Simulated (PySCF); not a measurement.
# C$_{5}$H$_{7}$O (SMILES OC12C[C](C1)C2) (doublet): what the fields show

The calculation's input:

```
{"job": {"kind": "epr", "basis": "pcH-1"}, "charge": 0, "multiplicity": 2}
O      0.244914     1.872503     0.207558
C      0.098714     0.503037     0.039637
C     -0.999838    -0.201222    -0.787704
C     -0.041410    -1.242542    -0.198121
C      1.163822    -0.386019    -0.614021
C     -0.085132    -0.540309     1.164088
H     -0.540806     2.227204     0.640459
H     -2.010503    -0.173624    -0.390996
H     -0.976514    -0.055515    -1.862443
H      2.088370    -0.524690    -0.064587
H      1.333015    -0.244265    -1.675706
H     -1.033977    -0.535713     1.692411
H      0.754956    -0.698359     1.831697
```

Run with:

```sh
OMP_NUM_THREADS=1 python probes_run.py task.json out
```

Geometry: GFN2-xTB.

Method: PySCF, UKS B3LYP, pcH-1 on C H O, non-relativistic, mean-field spin-orbit, GIAO.

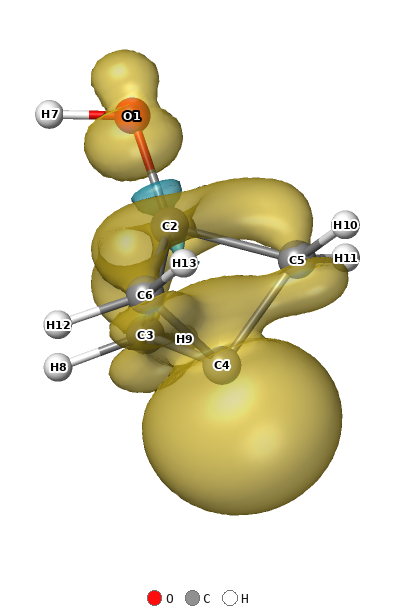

Figure 1. Isosurfaces of the spin density (α minus β) at +0.015 (yellow) and −0.015 e/Å³ (cyan), seen from one side.

Which atoms carry the spin?

Answer. The unpaired spin (1 electron) lies mostly on C4 (about 0.7), in electrons by Hirshfeld's partition.

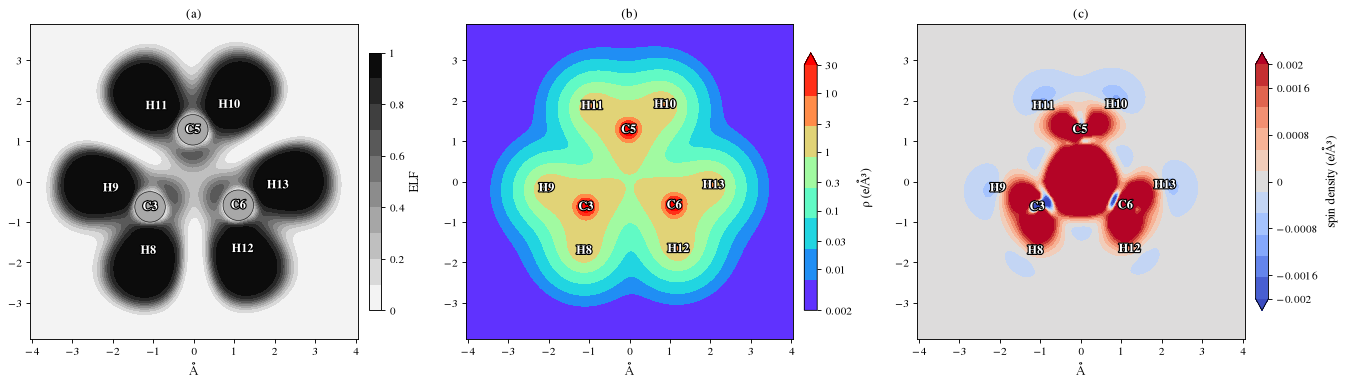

Figure 2. (a) ELF; (b) total electron density; (c) spin density (α minus β) on the plane of atoms H10, C5 and H11. Grey discs cover the atomic cores in the ELF map.

What does the map show?

Answer.
- The section cuts through C and H sites.
- C–H (1.08 Å): ρ at the midpoint is about 2 e/Å³; the ELF climbs to about 1 towards the hydrogen, as it does in any bond to H; an ordinary covalent bond to hydrogen.

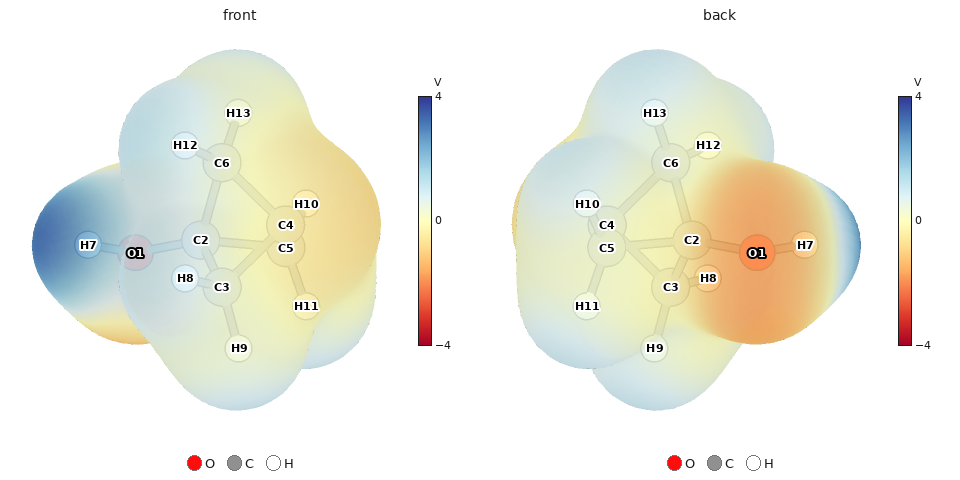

Figure 3. The molecular electrostatic potential painted on the density surface at 0.004 e/bohr³, seen from the front and from behind; red is negative and blue positive.

Describe the electrostatic potential map.

Answer. The most negative region (about −1.7 V, or −39 kcal/mol for a unit charge) lies over O1, the most positive (about +3.2 V, or +74 kcal/mol for a unit charge) over H7. O1 is a likely acceptor of a hydrogen bond.

Run time: the PySCF run behind this (13 atoms in its input) took 30 s (wall time) on one thread of Arm Neoverse V2, with a peak memory of 0.83 GiB. The host was shared with other jobs, which can slow a run.
